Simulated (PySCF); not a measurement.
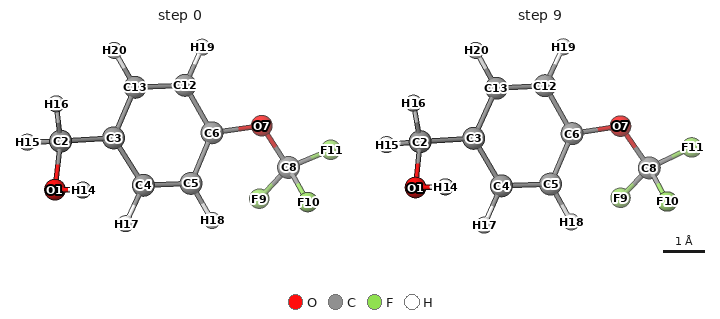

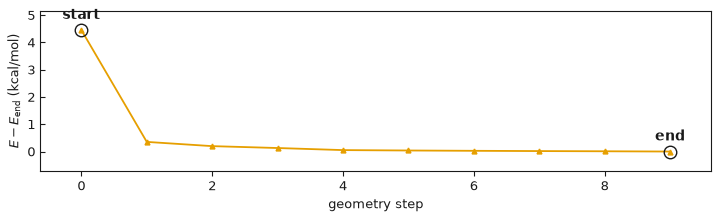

First and last geometry of a relaxation of C$_{8}$H$_{7}$F$_{3}$O$_{2}$, with the history of the run. The picture is a ball-and-stick view, seen at a tilt.

The start comes from GFN2-xTB. Its atoms were then displaced at random by about 0.01 Å.

The calculation used PBE0-D3(BJ)/def2-SVP geometry optimisation, gas phase (PySCF). 

Read the history and describe the run.

Answer. It converged. Over 9 geometry steps the energy falls by 4.46 kcal/mol. The largest move after the best rigid fit is that of H14, 0.10 Å. By element the largest moves are H 0.10 Å, O 0.09 Å, F 0.07 Å, C 0.05 Å. Some distances before and after: C4–C5 1.349 → 1.393 Å, C6–O7 1.420 → 1.381 Å, C8–F10 1.364 → 1.335 Å, O7–C8 1.314 → 1.343 Å. Bond angles that change, for instance: C3–C4–H17 115.8° → 118.7°, F9–C8–F10 104.7° → 107.2°, H15–C2–H16 108.6° → 106.1°. Cost: 3.9 min on 1 thread of Intel(R) Xeon(R) Platinum 8488C, with other jobs on the host.
